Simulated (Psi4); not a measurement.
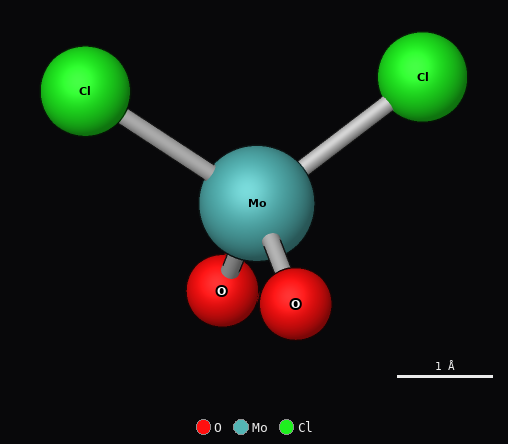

Figure 1. The structure (ball-and-stick view, seen at a tilt). Sticks mark near contacts.

**Single-point calculation, with input and output: MoCl2O2 (charge +1)**

System: MoCl2O2, charge +1, multiplicity 2.
Method: wB97M-V/def2-SVP, UKS (Psi4 1.11).

The run did not end well. The geometry is that of the parent species in another charge or spin state. The geometry comes from this level: PBE0-D4/def2-TZVP.

Input (job.json)
```
{
 "schema_name": "qcschema_input",
 "schema_version": 1,
 "molecule": {
  "schema_name": "qcschema_molecule",
  "schema_version": 2,
  "symbols": ["O", "Mo", "O", "Cl", "Cl"],
  "geometry": [0.30384906, -0.36624782, 3.23205528, 0.12734864, -0.11648272, 0.10436957, 2.31875065, -2.03041623, -1.0833233, -3.70422225, -1.36169885, -1.20451143, 0.9542928, 3.87484562, -1.04859013],
  "molecular_charge": 1,
  "molecular_multiplicity": 2,
  "fix_symmetry": "c1",
  "fix_com": true,
  "fix_orientation": true
 },
 "driver": "energy",
 "model": {
  "method": "wb97m-v",
  "basis": "def2-SVP"
 },
 "keywords": {
  "reference": "uks",
  "puream": true,
  "e_convergence": 1e-09,
  "d_convergence": 1e-08,
  "scf_type": "pk",
  "dft_radial_points": 99,
  "dft_spherical_points": 590,
  "maxiter": 100
 }
}
```

Run as:
```bash
psi4 --qcschema job.json -n 1 --memory 2200MB
```

File result.json
```
{
 "driver": "energy",
 "model": {
  "method": "wb97m-v",
  "basis": "def2-SVP"
 }
}
```

Outcome

| quantity | value |
| --- | --- |
| outcome | stopped at the time limit |
| hardware | 1 thread of Intel Xeon @ 2.50GHz (Skylake/Cascade Lake), 189 GiB of memory available, shared host |
| wall time | 5.3 min |
| peak memory | 1.2 GiB |

Diagnosis

The run was cut off by its time limit, so the output is incomplete.
